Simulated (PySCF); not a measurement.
**Run report: C₃H₈Ge, NMR shielding calculation**

C₃H₈Ge, SMILES C1[CH2][GeH2][CH2]1, computed with GIAO BP86/pcSseg-1 NMR shielding, non-relativistic, gas phase (PySCF 2.14.0).

The geometry comes from this level: PBE0-D3(BJ)/def2-SVP. Figures and captions count atoms from 1; the log counts them from 0 in places.

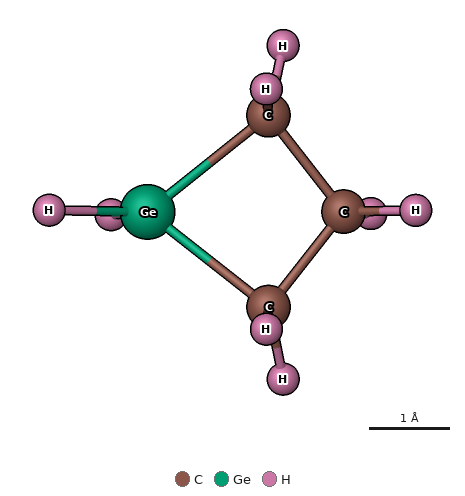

Figure 1. The input geometry (ball-and-stick view, seen on its broad side). Sticks mark near contacts.

### Input
```
{"job": {"kind": "nmr", "xc": "BP86", "basis": "pcSseg-1", "pop": false}, "charge": 0, "multiplicity": 1}
C     -1.087084     0.148710     0.024341
C     -0.307551    -1.188860     0.011441
Ge     1.355247    -0.139884     0.239327
C      0.005342     1.170449    -0.375318
H     -1.985066     0.162571    -0.617501
H     -1.430995     0.362417     1.049829
H     -0.317351    -1.661488    -0.983331
H     -0.608044    -1.938139     0.756674
H      2.583509    -0.447039    -0.642291
H      1.804454     0.040699     1.703757
H     -0.063816     2.166059     0.084144
H      0.074377     1.293411    -1.467629
```

The first line tells a small driver script what to run in PySCF; the rest is the geometry in Å.

Machine: 1 CPU thread, shared host.

Launch command:
```bash
OMP_NUM_THREADS=1 python <driver script> task.json out
```

### The program's output
```
coarse grid: 42736 points
cycle   1  E = -2196.0002272850  dE = -4.664e-01  |g| = 1.197e+00  |ddm| = 3.142e+00
cycle   2  E = -2195.6436238021  dE =  3.566e-01  |g| = 1.712e+00  |ddm| = 1.926e+00
cycle   3  E = -2196.1187980752  dE = -4.752e-01  |g| = 3.068e-01  |ddm| = 1.651e+00
cycle   4  E = -2196.1463845198  dE = -2.759e-02  |g| = 9.115e-02  |ddm| = 3.877e-01
cycle   5  E = -2196.1477163433  dE = -1.332e-03  |g| = 1.995e-02  |ddm| = 8.168e-02
cycle   6  E = -2196.1478217713  dE = -1.054e-04  |g| = 3.364e-03  |ddm| = 3.143e-02
cycle   7  E = -2196.1478254793  dE = -3.708e-06  |g| = 7.668e-04  |ddm| = 5.718e-03
final grid: 89640 points
cycle   8  E = -2196.1477612824  dE =  4.623e-08  |g| = 9.128e-04  |ddm| = 2.635e-03
cycle   9  E = -2196.1477611338  dE =  1.486e-07  |g| = 1.338e-03  |ddm| = 1.918e-03
cycle  10  E = -2196.1477615521  dE = -4.184e-07  |g| = 1.360e-04  |ddm| = 1.099e-03
cycle  11  E = -2196.1477615562  dE = -4.129e-09  |g| = 1.971e-05  |ddm| = 1.563e-04
cycle  12  E = -2196.1477615563  dE = -1.091e-10  |g| = 4.847e-06  |ddm| = 2.427e-05
```

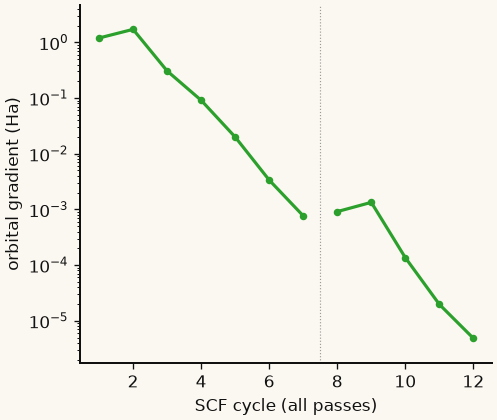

Figure 2. Convergence of the self-consistent field: orbital gradient against the SCF cycle. The dotted line marks the change from a coarse to the final integration grid. The first 7 cycles use a coarse grid, the final grid takes over at cycle 8, and the field converges after 12 cycles in all.

```
converged SCF energy = -2196.1477615563

GIAO shielding tensors (ppm)
atom      isotropic    diamagn.    paramagn.     s11        s22        s33       span
  0 C      150.382     247.540     -97.158    123.596    161.592    165.959     42.363
  1 C      159.214     250.378     -91.164    130.676    163.478    183.487     52.812
  2 Ge    1367.291    2756.242   -1388.951   1281.714   1340.936   1479.224    197.510
  3 C      159.222     250.382     -91.160    130.693    163.479    183.494     52.801
  4 H       28.992      29.356      -0.365     24.022     26.503     36.449     12.427
  5 H       28.758      30.532      -1.774     25.402     27.320     33.552      8.150
  6 H       29.382      30.140      -0.757     26.406     27.172     34.570      8.164
  7 H       29.739      29.768      -0.029     25.813     26.235     37.169     11.356
  8 H       26.149      28.259      -2.110     20.505     20.854     37.090     16.585
  9 H       26.313      28.594      -2.281     21.271     21.676     35.992     14.721
 10 H       29.739      29.767      -0.029     25.814     26.235     37.168     11.354
 11 H       29.383      30.140      -0.757     26.406     27.172     34.571      8.165
```

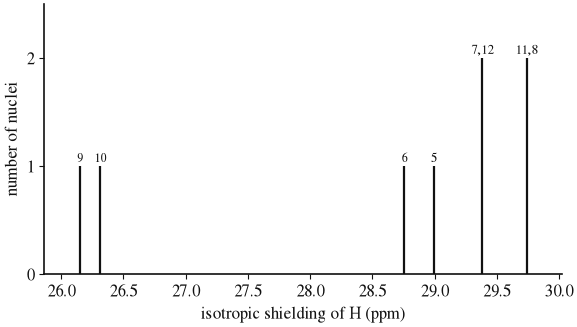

Figure 3. Isotropic shieldings of the hydrogen nuclei in this fixed geometry, labelled by atom number; shielding grows to the right, so chemical shift grows to the left. The least shielded is H9 (26.1 ppm), the most shielded H8 (29.7 ppm).

### Summary

| quantity | value |
| --- | --- |
| outcome | converged |
| total energy | −2196.147762 hartree |
| HOMO | −6.77 eV |
| LUMO | −0.28 eV |
| dipole moment | 0.37 D |
| isotropic shielding, C | 150.4 to 159.2 ppm |
| isotropic shielding, Ge | 1367.3 ppm |
| isotropic shielding, H | 26.1 to 29.7 ppm |
| wall time | 15 s |
| peak memory | 0.64 GiB |

### Notes

Spin–orbit coupling is left out, which matters for the heavy atoms.

Hardware: one thread of AMD EPYC 7R13. The machine was shared with other jobs.
